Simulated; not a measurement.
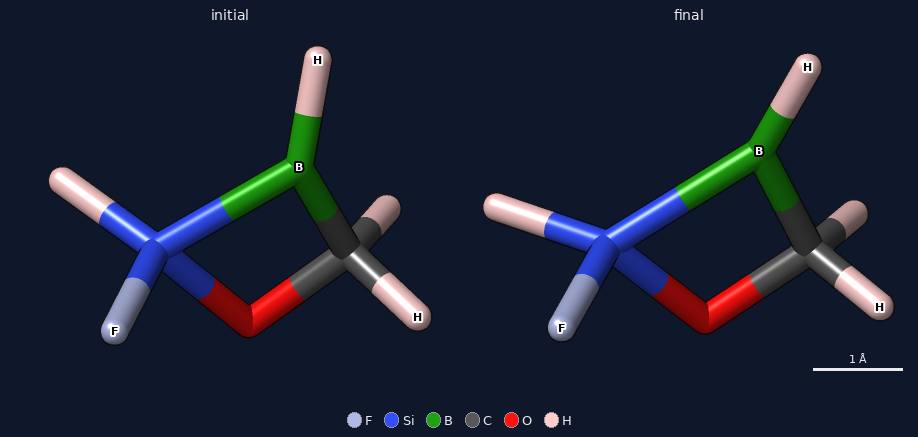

The structure of CH$_{4}$BFOSi (coarse preliminary run) before (left) and after (right) a relaxation, at one scale.

Style: stick. Shown at a tilt.

The start comes from a force field.

All numbers below come from an electronic-structure code, RKS PBE-D4/def2-SVP. Settings: force threshold 0.03 eV/Å; at most 200 steps.

Q: Summarise the run.

A: Over 6 geometry steps the energy falls by 73.8 kJ/mol. The largest force component goes from 2.8 to 0.02 eV/Å. The largest move after the best rigid fit is that of an H atom, 0.42 Å. Largest moves by element: H 0.42 Å, B 0.22 Å, F 0.14 Å, Si 0.10 Å, O 0.07 Å, C 0.04 Å. Among the contacts that change: B–Si 1.889 → 2.027 Å, C–H 1.188 → 1.120 Å, C–O 1.436 → 1.467 Å, B–H 1.242 → 1.211 Å. Bond angles that change, for instance: Si–B–H 130.6° → 148.0°, F–Si–H 116.4° → 105.0°, B–Si–H 117.1° → 128.4°.

Timing: the run behind this (9 atoms in its input) needed 7.5 s on 2 threads of Intel Xeon 6975P-C. The command was `dft run in.yaml --threads 2 --pin off --events-out ev --progress --plain --max-ram 4352MiB`. The host was shared, so the time is rough. The program was a development build.
